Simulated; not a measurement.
**Run report: C₂H₂ClSi, molecular dynamics (part 1 of 3)**

- system: C₂H₂ClSi, multiplicity 2
- method: UKS PBE0-D4/def2-SVP

It belongs to a series of runs on one base structure; here: dynamics from the highest image of the converged band. Figures and captions count atoms from 1; the log counts them from 0 in places.

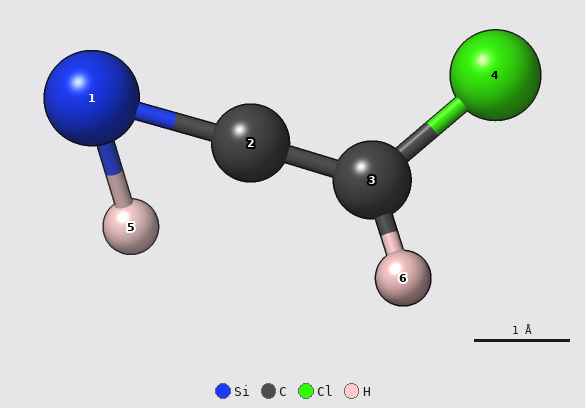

**Figure 1.** The starting structure (ball-and-stick view, seen on its broad side; atoms are numbered from 1 in the order of the input). Bond lengths as drawn: C–C 1.34 Å, C–Cl 1.73 Å, C–H 1.10 Å, C–Si 1.74 Å and H–Si 1.58 Å.

Input:
```yaml
crystal:
  periodic: [false, false, false]
  atoms:
    - { symbol: Si, position_ang: [-0.560346, 1.428184, -1.600681] }
    - { symbol: C, position_ang: [0.041731, 0.381438, -0.348478] }
    - { symbol: C, position_ang: [0.45101, -0.456557, 0.610633] }
    - { symbol: Cl, position_ang: [1.620077, -1.695005, 0.311849] }
    - { symbol: H, position_ang: [-1.619233, 0.792346, -0.609316] }
    - { symbol: H, position_ang: [0.06676, -0.450405, 1.635983] }
magnetization:
  spin_polarized: true
  initial_magnetization: 1
basis:
  gaussian: { orbitals: def2-SVP }
hamiltonian:
  xc: pbe0
  dispersion: d4
md:
  timestep: 0.5
  n_steps: 200
  ensemble: nve
  temperature: 300.0
  initial_velocities: maxwell_boltzmann
  seed: 9844
```

Run on 2 threads of Arm Neoverse V2, 24 GiB of memory available, shared host.

Run as:
```bash
dft run input.yaml --threads 2 --pin off --max-ram 3072MiB --backend cpu --events-out ev --progress --plain --runs-dir out
```

Log:
```
Engine: dft, aarch64-unknown-linux-gnu
Functional definition: PBE0
  parameter a = 0.25
  parameter kappa = 0.804
  parameter beta = 0.06672455060314922
  exchange = (1 - a)*pbe_x(kappa = kappa, mu = beta*pi^2/3) + a*exact_x
  correlation = pbe_c(beta = beta)
787 factors; integrals over basis functions are off by at most 3.6e-4 eV
mean field evaluation 1: about -22478.4214 eV, gradient 3.3e1 eV
mean field evaluation 2: about -22455.9648 eV, gradient 6.3e1 eV
mean field evaluation 4: about -22484.2800 eV, gradient 5.8e0 eV
mean field evaluation 8: about -22484.5178 eV, gradient 4.9e-1 eV
mean field evaluation 16: about -22484.5219 eV, gradient 2.4e-3 eV
mean field -22484.52193478 eV, -826.2909405469 hartree, gradient 1.8e-5 eV, S^2 0.769937; 0 other end points of the search recorded, 0 dependent functions left out
the calculation of the forces begins
reference -22484.52195738 eV, -826.2909413775 hartree; 23, 22 occupied and 51, 52 virtual orbitals, 787 factors
md step     0: t =     0.00 fs  T =   300.0 K  F+E_penalty+E_count = -22484.64944620 eV  E_kin = 0.155112 eV  conserved = -22484.49433420 eV  (40 SCF iters)
these checks for a lower state are left out or cut short: starts, cluster_reference, orbital_swaps, neighbouring_geometries, increment
787 factors; integrals over basis functions are off by at most 3.8e-4 eV
mean field evaluation 32: about -22484.5191 eV, gradient 1.1e-5 eV
mean field -22484.51905288 eV, -826.2908346390 hartree, gradient 1.1e-5 eV, S^2 0.769913; 0 other end points of the search recorded, 0 dependent functions left out
the calculation of the forces begins
reference -22484.51907553 eV, -826.2908354713 hartree; 23, 22 occupied and 51, 52 virtual orbitals, 787 factors
md step     1: t =     0.50 fs  T =   294.5 K  F+E_penalty+E_count = -22484.64654451 eV  E_kin = 0.152256 eV  conserved = -22484.49428890 eV  (37 SCF iters)
[... from here on the SCF iterations and repeated set-up lines of each step are left out, up to the last step ...]
md step     2: t =     1.00 fs  T =   279.4 K  F+E_penalty+E_count = -22484.63865128 eV  E_kin = 0.144477 eV  conserved = -22484.49417467 eV  (36 SCF iters)
md step     3: t =     1.50 fs  T =   258.3 K  F+E_penalty+E_count = -22484.62755733 eV  E_kin = 0.133527 eV  conserved = -22484.49403028 eV  (36 SCF iters)
md step     4: t =     2.00 fs  T =   235.3 K  F+E_penalty+E_count = -22484.61554586 eV  E_kin = 0.121651 eV  conserved = -22484.49389438 eV  (37 SCF iters)
md step     5: t =     2.50 fs  T =   214.6 K  F+E_penalty+E_count = -22484.60477797 eV  E_kin = 0.110981 eV  conserved = -22484.49379677 eV  (35 SCF iters)
md step     6: t =     3.00 fs  T =   199.3 K  F+E_penalty+E_count = -22484.59680950 eV  E_kin = 0.103054 eV  conserved = -22484.49375521 eV  (35 SCF iters)
md step     7: t =     3.50 fs  T =   190.6 K  F+E_penalty+E_count = -22484.59229880 eV  E_kin = 0.098524 eV  conserved = -22484.49377525 eV  (35 SCF iters)
md step     8: t =     4.00 fs  T =   187.7 K  F+E_penalty+E_count = -22484.59091982 eV  E_kin = 0.097070 eV  conserved = -22484.49384947 eV  (35 SCF iters)
md step     9: t =     4.50 fs  T =   188.6 K  F+E_penalty+E_count = -22484.59148628 eV  E_kin = 0.097528 eV  conserved = -22484.49395780 eV  (35 SCF iters)
md step    10: t =     5.00 fs  T =   190.0 K  F+E_penalty+E_count = -22484.59228452 eV  E_kin = 0.098216 eV  conserved = -22484.49406829 eV  (36 SCF iters)
md step    11: t =     5.50 fs  T =   188.5 K  F+E_penalty+E_count = -22484.59159038 eV  E_kin = 0.097448 eV  conserved = -22484.49414220 eV  (36 SCF iters)
md step    12: t =     6.00 fs  T =   182.1 K  F+E_penalty+E_count = -22484.58827877 eV  E_kin = 0.094133 eV  conserved = -22484.49414575 eV  (36 SCF iters)
md step    13: t =     6.50 fs  T =   170.7 K  F+E_penalty+E_count = -22484.58233698 eV  E_kin = 0.088270 eV  conserved = -22484.49406733 eV  (36 SCF iters)
md step    14: t =     7.00 fs  T =   156.8 K  F+E_penalty+E_count = -22484.57502013 eV  E_kin = 0.081088 eV  conserved = -22484.49393178 eV  (35 SCF iters)
md step    15: t =     7.50 fs  T =   144.4 K  F+E_penalty+E_count = -22484.56844488 eV  E_kin = 0.074646 eV  conserved = -22484.49379859 eV  (35 SCF iters)
md step    16: t =     8.00 fs  T =   137.2 K  F+E_penalty+E_count = -22484.56466892 eV  E_kin = 0.070933 eV  conserved = -22484.49373586 eV  (35 SCF iters)
md step    17: t =     8.50 fs  T =   137.1 K  F+E_penalty+E_count = -22484.56465779 eV  E_kin = 0.070877 eV  conserved = -22484.49378109 eV  (35 SCF iters)
md step    18: t =     9.00 fs  T =   142.7 K  F+E_penalty+E_count = -22484.56772053 eV  E_kin = 0.073804 eV  conserved = -22484.49391638 eV  (35 SCF iters)
md step    19: t =     9.50 fs  T =   150.3 K  F+E_penalty+E_count = -22484.57177629 eV  E_kin = 0.077698 eV  conserved = -22484.49407848 eV  (36 SCF iters)
md step    20: t =    10.00 fs  T =   154.9 K  F+E_penalty+E_count = -22484.57430771 eV  E_kin = 0.080112 eV  conserved = -22484.49419543 eV  (35 SCF iters)
md step    21: t =    10.50 fs  T =   153.3 K  F+E_penalty+E_count = -22484.57346203 eV  E_kin = 0.079240 eV  conserved = -22484.49422227 eV  (36 SCF iters)
md step    22: t =    11.00 fs  T =   144.3 K  F+E_penalty+E_count = -22484.56876230 eV  E_kin = 0.074608 eV  conserved = -22484.49415450 eV  (41 SCF iters)
md step    23: t =    11.50 fs  T =   129.9 K  F+E_penalty+E_count = -22484.56120448 eV  E_kin = 0.067184 eV  conserved = -22484.49402049 eV  (35 SCF iters)
md step    24: t =    12.00 fs  T =   114.1 K  F+E_penalty+E_count = -22484.55284272 eV  E_kin = 0.058980 eV  conserved = -22484.49386297 eV  (35 SCF iters)
md step    25: t =    12.50 fs  T =   101.4 K  F+E_penalty+E_count = -22484.54612664 eV  E_kin = 0.052402 eV  conserved = -22484.49372445 eV  (36 SCF iters)
md step    26: t =    13.00 fs  T =    95.9 K  F+E_penalty+E_count = -22484.54323148 eV  E_kin = 0.049595 eV  conserved = -22484.49363664 eV  (35 SCF iters)
md step    27: t =    13.50 fs  T =   100.4 K  F+E_penalty+E_count = -22484.54554114 eV  E_kin = 0.051923 eV  conserved = -22484.49361780 eV  (35 SCF iters)
md step    28: t =    14.00 fs  T =   115.4 K  F+E_penalty+E_count = -22484.55335284 eV  E_kin = 0.059682 eV  conserved = -22484.49367068 eV  (35 SCF iters)
md step    29: t =    14.50 fs  T =   139.4 K  F+E_penalty+E_count = -22484.56583293 eV  E_kin = 0.072051 eV  conserved = -22484.49378191 eV  (36 SCF iters)
md step    30: t =    15.00 fs  T =   168.9 K  F+E_penalty+E_count = -22484.58123135 eV  E_kin = 0.087307 eV  conserved = -22484.49392411 eV  (36 SCF iters)
md step    31: t =    15.50 fs  T =   199.8 K  F+E_penalty+E_count = -22484.59733559 eV  E_kin = 0.103279 eV  conserved = -22484.49405649 eV  (36 SCF iters)
md step    32: t =    16.00 fs  T =   228.2 K  F+E_penalty+E_count = -22484.61211452 eV  E_kin = 0.117980 eV  conserved = -22484.49413465 eV  (33 SCF iters)
md step    33: t =    16.50 fs  T =   252.0 K  F+E_penalty+E_count = -22484.62440781 eV  E_kin = 0.130283 eV  conserved = -22484.49412490 eV  (36 SCF iters)
md step    34: t =    17.00 fs  T =   271.6 K  F+E_penalty+E_count = -22484.63442898 eV  E_kin = 0.140406 eV  conserved = -22484.49402274 eV  (36 SCF iters)
md step    35: t =    17.50 fs  T =   290.0 K  F+E_penalty+E_count = -22484.64380912 eV  E_kin = 0.149945 eV  conserved = -22484.49386374 eV  (35 SCF iters)
md step    36: t =    18.00 fs  T =   312.0 K  F+E_penalty+E_count = -22484.65503271 eV  E_kin = 0.161319 eV  conserved = -22484.49371393 eV  (34 SCF iters)
md step    37: t =    18.50 fs  T =   341.9 K  F+E_penalty+E_count = -22484.67042734 eV  E_kin = 0.176789 eV  conserved = -22484.49363804 eV  (35 SCF iters)
md step    38: t =    19.00 fs  T =   382.1 K  F+E_penalty+E_count = -22484.69119771 eV  E_kin = 0.197538 eV  conserved = -22484.49366012 eV  (34 SCF iters)
md step    39: t =    19.50 fs  T =   431.9 K  F+E_penalty+E_count = -22484.71706652 eV  E_kin = 0.223317 eV  conserved = -22484.49374956 eV  (36 SCF iters, 3 dispersion substeps)
md step    40: t =    20.00 fs  T =   489.1 K  F+E_penalty+E_count = -22484.74673243 eV  E_kin = 0.252890 eV  conserved = -22484.49384216 eV  (42 SCF iters, 3 dispersion substeps)
md step    41: t =    20.50 fs  T =   551.1 K  F+E_penalty+E_count = -22484.77883977 eV  E_kin = 0.284960 eV  conserved = -22484.49387955 eV  (42 SCF iters, 3 dispersion substeps)
md step    42: t =    21.00 fs  T =   617.0 K  F+E_penalty+E_count = -22484.81287223 eV  E_kin = 0.319032 eV  conserved = -22484.49383973 eV  (41 SCF iters, 3 dispersion substeps)
md step    43: t =    21.50 fs  T =   688.1 K  F+E_penalty+E_count = -22484.84951282 eV  E_kin = 0.355769 eV  conserved = -22484.49374355 eV  (40 SCF iters, 3 dispersion substeps)
md step    44: t =    22.00 fs  T =   767.4 K  F+E_penalty+E_count = -22484.89041871 eV  E_kin = 0.396776 eV  conserved = -22484.49364226 eV  (40 SCF iters, 3 dispersion substeps)
md step    45: t =    22.50 fs  T =   858.8 K  F+E_penalty+E_count = -22484.93761787 eV  E_kin = 0.444009 eV  conserved = -22484.49360934 eV  (38 SCF iters, 3 dispersion substeps)
md step    46: t =    23.00 fs  T =   964.2 K  F+E_penalty+E_count = -22484.99226068 eV  E_kin = 0.498525 eV  conserved = -22484.49373539 eV  (40 SCF iters, 3 dispersion substeps)
md step    47: t =    23.50 fs  T =  1081.0 K  F+E_penalty+E_count = -22485.05303825 eV  E_kin = 0.558931 eV  conserved = -22484.49410686 eV  (41 SCF iters, 3 dispersion substeps)
md step    48: t =    24.00 fs  T =  1199.8 K  F+E_penalty+E_count = -22485.11514071 eV  E_kin = 0.620346 eV  conserved = -22484.49479458 eV  (39 SCF iters, 3 dispersion substeps)
md step    49: t =    24.50 fs  T =  1302.9 K  F+E_penalty+E_count = -22485.16946287 eV  E_kin = 0.673653 eV  conserved = -22484.49581013 eV  (38 SCF iters, 3 dispersion substeps)
md step    50: t =    25.00 fs  T =  1364.8 K  F+E_penalty+E_count = -22485.20267632 eV  E_kin = 0.705663 eV  conserved = -22484.49701289 eV  (40 SCF iters, 3 dispersion substeps)
md step    51: t =    25.50 fs  T =  1357.1 K  F+E_penalty+E_count = -22485.19965437 eV  E_kin = 0.701667 eV  conserved = -22484.49798709 eV  (40 SCF iters, 3 dispersion substeps)
md step    52: t =    26.00 fs  T =  1260.6 K  F+E_penalty+E_count = -22485.14982556 eV  E_kin = 0.651797 eV  conserved = -22484.49802818 eV  (39 SCF iters, 3 dispersion substeps)
md step    53: t =    26.50 fs  T =  1084.4 K  F+E_penalty+E_count = -22485.05718134 eV  E_kin = 0.560674 eV  conserved = -22484.49650734 eV  (38 SCF iters, 3 dispersion substeps)
md step    54: t =    27.00 fs  T =   878.9 K  F+E_penalty+E_count = -22484.94813427 eV  E_kin = 0.454415 eV  conserved = -22484.49371895 eV  (39 SCF iters, 3 dispersion substeps)
md step    55: t =    27.50 fs  T =   724.0 K  F+E_penalty+E_count = -22484.86567288 eV  E_kin = 0.374326 eV  conserved = -22484.49134715 eV  (39 SCF iters, 3 dispersion substeps)
md step    56: t =    28.00 fs  T =   684.0 K  F+E_penalty+E_count = -22484.84489640 eV  E_kin = 0.353656 eV  conserved = -22484.49124084 eV  (40 SCF iters, 3 dispersion substeps)
md step    57: t =    28.50 fs  T =   762.2 K  F+E_penalty+E_count = -22484.88748624 eV  E_kin = 0.394089 eV  conserved = -22484.49339753 eV  (40 SCF iters, 3 dispersion substeps)
md step    58: t =    29.00 fs  T =   900.5 K  F+E_penalty+E_count = -22484.96161839 eV  E_kin = 0.465587 eV  conserved = -22484.49603163 eV  (40 SCF iters, 3 dispersion substeps)
md step    59: t =    29.50 fs  T =  1023.3 K  F+E_penalty+E_count = -22485.02666048 eV  E_kin = 0.529095 eV  conserved = -22484.49756589 eV  (40 SCF iters, 3 dispersion substeps)
md step    60: t =    30.00 fs  T =  1080.6 K  F+E_penalty+E_count = -22485.05644277 eV  E_kin = 0.558733 eV  conserved = -22484.49770968 eV  (40 SCF iters, 3 dispersion substeps)
md step    61: t =    30.50 fs  T =  1060.3 K  F+E_penalty+E_count = -22485.04517270 eV  E_kin = 0.548197 eV  conserved = -22484.49697541 eV  (41 SCF iters, 3 dispersion substeps)
md step    62: t =    31.00 fs  T =   977.1 K  F+E_penalty+E_count = -22485.00112443 eV  E_kin = 0.505187 eV  conserved = -22484.49593753 eV  (42 SCF iters, 3 dispersion substeps)
md step    63: t =    31.50 fs  T =   857.7 K  F+E_penalty+E_count = -22484.93838020 eV  E_kin = 0.443441 eV  conserved = -22484.49493932 eV  (41 SCF iters, 3 dispersion substeps)
md step    64: t =    32.00 fs  T =   729.7 K  F+E_penalty+E_count = -22484.87141189 eV  E_kin = 0.377291 eV  conserved = -22484.49412056 eV  (40 SCF iters, 3 dispersion substeps)
md step    65: t =    32.50 fs  T =   617.1 K  F+E_penalty+E_count = -22484.81257658 eV  E_kin = 0.319062 eV  conserved = -22484.49351432 eV  (49 SCF iters, 3 dispersion substeps)
md step    66: t =    33.00 fs  T =   538.0 K  F+E_penalty+E_count = -22484.77127816 eV  E_kin = 0.278165 eV  conserved = -22484.49311342 eV  (41 SCF iters, 3 dispersion substeps)
md step    67: t =    33.50 fs  T =   504.7 K  F+E_penalty+E_count = -22484.75384392 eV  E_kin = 0.260943 eV  conserved = -22484.49290073 eV  (41 SCF iters, 3 dispersion substeps)
md step    68: t =    34.00 fs  T =   523.8 K  F+E_penalty+E_count = -22484.76366694 eV  E_kin = 0.270806 eV  conserved = -22484.49286129 eV  (41 SCF iters, 3 dispersion substeps)
md step    69: t =    34.50 fs  T =   596.5 K  F+E_penalty+E_count = -22484.80140912 eV  E_kin = 0.308421 eV  conserved = -22484.49298786 eV  (42 SCF iters, 3 dispersion substeps)
md step    70: t =    35.00 fs  T =   719.2 K  F+E_penalty+E_count = -22484.86511791 eV  E_kin = 0.371837 eV  conserved = -22484.49328137 eV  (41 SCF iters, 3 dispersion substeps)
md step    71: t =    35.50 fs  T =   882.8 K  F+E_penalty+E_count = -22484.95020995 eV  E_kin = 0.456463 eV  conserved = -22484.49374663 eV  (41 SCF iters, 3 dispersion substeps)
md step    72: t =    36.00 fs  T =  1073.5 K  F+E_penalty+E_count = -22485.04942080 eV  E_kin = 0.555039 eV  conserved = -22484.49438227 eV  (40 SCF iters, 3 dispersion substeps)
md step    73: t =    36.50 fs  T =  1272.1 K  F+E_penalty+E_count = -22485.15291097 eV  E_kin = 0.657743 eV  conserved = -22484.49516766 eV  (41 SCF iters, 3 dispersion substeps)
md step    74: t =    37.00 fs  T =  1455.8 K  F+E_penalty+E_count = -22485.24872751 eV  E_kin = 0.752686 eV  conserved = -22484.49604177 eV  (42 SCF iters, 3 dispersion substeps)
md step    75: t =    37.50 fs  T =  1599.6 K  F+E_penalty+E_count = -22485.32389794 eV  E_kin = 0.827031 eV  conserved = -22484.49686657 eV  (41 SCF iters, 3 dispersion substeps)
md step    76: t =    38.00 fs  T =  1681.2 K  F+E_penalty+E_count = -22485.36662155 eV  E_kin = 0.869227 eV  conserved = -22484.49739460 eV  (42 SCF iters, 3 dispersion substeps)
md step    77: t =    38.50 fs  T =  1687.8 K  F+E_penalty+E_count = -22485.36995473 eV  E_kin = 0.872664 eV  conserved = -22484.49729121 eV  (41 SCF iters, 3 dispersion substeps)
md step    78: t =    39.00 fs  T =  1624.9 K  F+E_penalty+E_count = -22485.33647430 eV  E_kin = 0.840154 eV  conserved = -22484.49632048 eV  (43 SCF iters, 3 dispersion substeps)
md step    79: t =    39.50 fs  T =  1521.1 K  F+E_penalty+E_count = -22485.28115522 eV  E_kin = 0.786464 eV  conserved = -22484.49469133 eV  (42 SCF iters, 3 dispersion substeps)
md step    80: t =    40.00 fs  T =  1420.8 K  F+E_penalty+E_count = -22485.22781923 eV  E_kin = 0.734598 eV  conserved = -22484.49322073 eV  (41 SCF iters, 3 dispersion substeps)
md step    81: t =    40.50 fs  T =  1362.9 K  F+E_penalty+E_count = -22485.19751980 eV  E_kin = 0.704694 eV  conserved = -22484.49282608 eV  (42 SCF iters, 3 dispersion substeps)
md step    82: t =    41.00 fs  T =  1358.4 K  F+E_penalty+E_count = -22485.19600036 eV  E_kin = 0.702339 eV  conserved = -22484.49366123 eV  (42 SCF iters, 3 dispersion substeps)
md step    83: t =    41.50 fs  T =  1385.8 K  F+E_penalty+E_count = -22485.21148083 eV  E_kin = 0.716508 eV  conserved = -22484.49497266 eV  (43 SCF iters, 3 dispersion substeps)
md step    84: t =    42.00 fs  T =  1409.6 K  F+E_penalty+E_count = -22485.22472721 eV  E_kin = 0.728845 eV  conserved = -22484.49588180 eV  (40 SCF iters, 3 dispersion substeps)
md step    85: t =    42.50 fs  T =  1402.9 K  F+E_penalty+E_count = -22485.22140236 eV  E_kin = 0.725344 eV  conserved = -22484.49605823 eV  (41 SCF iters, 3 dispersion substeps)
md step    86: t =    43.00 fs  T =  1357.1 K  F+E_penalty+E_count = -22485.19734536 eV  E_kin = 0.701654 eV  conserved = -22484.49569110 eV  (41 SCF iters, 3 dispersion substeps)
md step    87: t =    43.50 fs  T =  1279.1 K  F+E_penalty+E_count = -22485.15648819 eV  E_kin = 0.661366 eV  conserved = -22484.49512236 eV  (40 SCF iters, 3 dispersion substeps)
md step    88: t =    44.00 fs  T =  1182.8 K  F+E_penalty+E_count = -22485.10616845 eV  E_kin = 0.611566 eV  conserved = -22484.49460269 eV  (40 SCF iters, 3 dispersion substeps)
md step    89: t =    44.50 fs  T =  1081.5 K  F+E_penalty+E_count = -22485.05343755 eV  E_kin = 0.559197 eV  conserved = -22484.49424025 eV  (48 SCF iters, 3 dispersion substeps)
md step    90: t =    45.00 fs  T =   985.0 K  F+E_penalty+E_count = -22485.00331244 eV  E_kin = 0.509267 eV  conserved = -22484.49404538 eV  (40 SCF iters, 3 dispersion substeps)
md step    91: t =    45.50 fs  T =   898.4 K  F+E_penalty+E_count = -22484.95848486 eV  E_kin = 0.464505 eV  conserved = -22484.49398034 eV  (41 SCF iters, 3 dispersion substeps)
md step    92: t =    46.00 fs  T =   823.5 K  F+E_penalty+E_count = -22484.91979463 eV  E_kin = 0.425804 eV  conserved = -22484.49399098 eV  (41 SCF iters, 3 dispersion substeps)
md step    93: t =    46.50 fs  T =   760.1 K  F+E_penalty+E_count = -22484.88700215 eV  E_kin = 0.392982 eV  conserved = -22484.49401970 eV  (41 SCF iters, 3 dispersion substeps)
md step    94: t =    47.00 fs  T =   707.2 K  F+E_penalty+E_count = -22484.85964935 eV  E_kin = 0.365637 eV  conserved = -22484.49401245 eV  (41 SCF iters, 3 dispersion substeps)
md step    95: t =    47.50 fs  T =   665.2 K  F+E_penalty+E_count = -22484.83788404 eV  E_kin = 0.343953 eV  conserved = -22484.49393064 eV  (42 SCF iters, 3 dispersion substeps)
md step    96: t =    48.00 fs  T =   636.8 K  F+E_penalty+E_count = -22484.82304082 eV  E_kin = 0.329272 eV  conserved = -22484.49376850 eV  (42 SCF iters, 3 dispersion substeps)
md step    97: t =    48.50 fs  T =   626.9 K  F+E_penalty+E_count = -22484.81770019 eV  E_kin = 0.324134 eV  conserved = -22484.49356581 eV  (41 SCF iters, 3 dispersion substeps)
md step    98: t =    49.00 fs  T =   641.4 K  F+E_penalty+E_count = -22484.82504842 eV  E_kin = 0.331646 eV  conserved = -22484.49340265 eV  (42 SCF iters, 3 dispersion substeps)
md step    99: t =    49.50 fs  T =   685.2 K  F+E_penalty+E_count = -22484.84764156 eV  E_kin = 0.354272 eV  conserved = -22484.49336938 eV  (42 SCF iters, 3 dispersion substeps)
md step   100: t =    50.00 fs  T =   759.1 K  F+E_penalty+E_count = -22484.88602478 eV  E_kin = 0.392499 eV  conserved = -22484.49352628 eV  (40 SCF iters, 3 dispersion substeps)
md step   101: t =    50.50 fs  T =   858.6 K  F+E_penalty+E_count = -22484.93781562 eV  E_kin = 0.443934 eV  conserved = -22484.49388168 eV  (41 SCF iters, 3 dispersion substeps)
md step   102: t =    51.00 fs  T =   973.2 K  F+E_penalty+E_count = -22484.99760539 eV  E_kin = 0.503197 eV  conserved = -22484.49440797 eV  (41 SCF iters, 3 dispersion substeps)
md step   103: t =    51.50 fs  T =  1087.7 K  F+E_penalty+E_count = -22485.05747273 eV  E_kin = 0.562397 eV  conserved = -22484.49507602 eV  (40 SCF iters, 3 dispersion substeps)
```

The PBE0-D4/def2-SVP dynamics run behind this (6 atoms in its input) took 6.2 min of wall time on 2 threads of Arm Neoverse V2. The machine was shared, so the time is rough. The program was a development build.
